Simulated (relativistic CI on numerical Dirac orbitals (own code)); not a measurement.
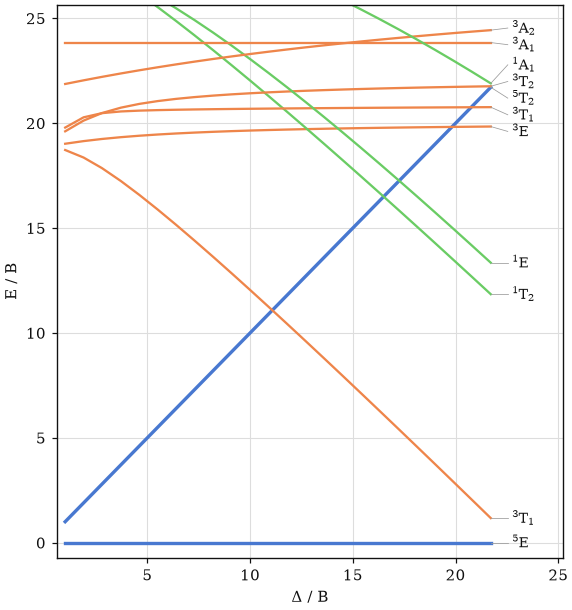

Energies of the terms of d⁶ in a tetrahedral field as Δ is swept, with B = 380 cm⁻¹, C = 1,410 cm⁻¹. Parametric ligand-field model of a d shell (Racah B and C, crystal field, no spin-orbit coupling), computed by exact diagonalisation. Parity subscripts are left off.

Question: Where does the ground state change, and which bands are spin-allowed?

Answer: The ground term is ⁵E over the whole range. At Δ/B = 9.11 the lowest spin-allowed transitions from ⁵E go to ⁵T₂ at 3,460 cm⁻¹ (2890 nm).
